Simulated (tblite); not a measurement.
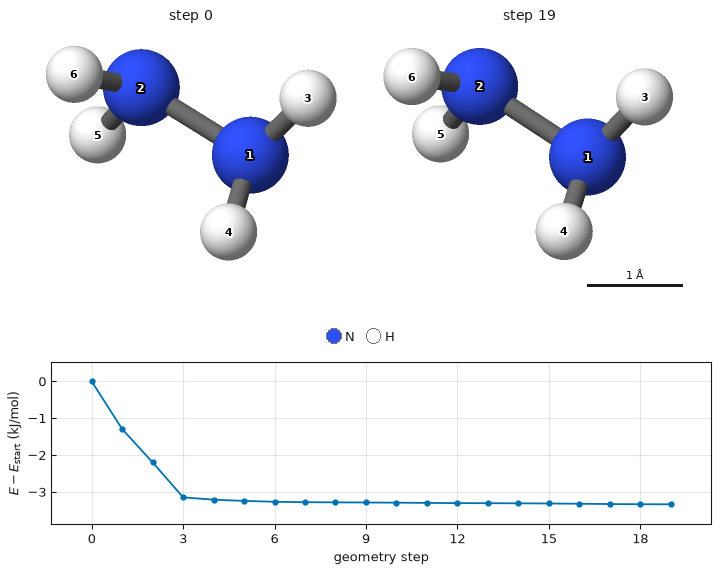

First and last geometry of a relaxation of N2H4, with the history of the run. A ball-and-stick model, seen from a free direction.

All numbers below come from GFN2-xTB geometry optimisation, gas phase in tblite 0.8.0. 

### Read the history and describe the run.

It converged. The largest move after the best rigid fit is that of H5, 0.054 Å. By element the largest moves are H 0.054 Å, N 0.021 Å. Among the contacts that change: N1–H3 1.024 → 1.016 Å, N1–H4 1.029 → 1.022 Å. Among the angles between lasting bonds that change: N2–N1–H3 111.2° → 107.7°, H3–N1–H4 105.7° → 108.3°. Over 19 geometry steps the energy falls by 3.33 kJ/mol.

```json
{"step": "0", "E − E(0), kJ/mol": "0.00"}
{"step": "1", "E − E(0), kJ/mol": "-1.29"}
{"step": "2", "E − E(0), kJ/mol": "-2.20"}
{"step": "3", "E − E(0), kJ/mol": "-3.15"}
{"step": "4", "E − E(0), kJ/mol": "-3.21"}
{"step": "5", "E − E(0), kJ/mol": "-3.24"}
{"step": "6", "E − E(0), kJ/mol": "-3.27"}
{"step": "7", "E − E(0), kJ/mol": "-3.28"}
{"step": "8", "E − E(0), kJ/mol": "-3.28"}
{"step": "9", "E − E(0), kJ/mol": "-3.29"}
{"step": "10", "E − E(0), kJ/mol": "-3.29"}
{"step": "11", "E − E(0), kJ/mol": "-3.30"}
{"step": "12", "E − E(0), kJ/mol": "-3.30"}
{"step": "13", "E − E(0), kJ/mol": "-3.30"}
{"step": "14", "E − E(0), kJ/mol": "-3.31"}
{"step": "15", "E − E(0), kJ/mol": "-3.31"}
{"step": "16", "E − E(0), kJ/mol": "-3.32"}
{"step": "17", "E − E(0), kJ/mol": "-3.33"}
{"step": "18", "E − E(0), kJ/mol": "-3.33"}
{"step": "19", "E − E(0), kJ/mol": "-3.33"}
```

Cost: the GFN2-xTB geometry optimisation behind this (6 atoms in its input) took 0.04 s (wall time) on one thread of Arm Neoverse V1, with a peak memory of 0.18 GiB. The host was shared, so the time is rough.
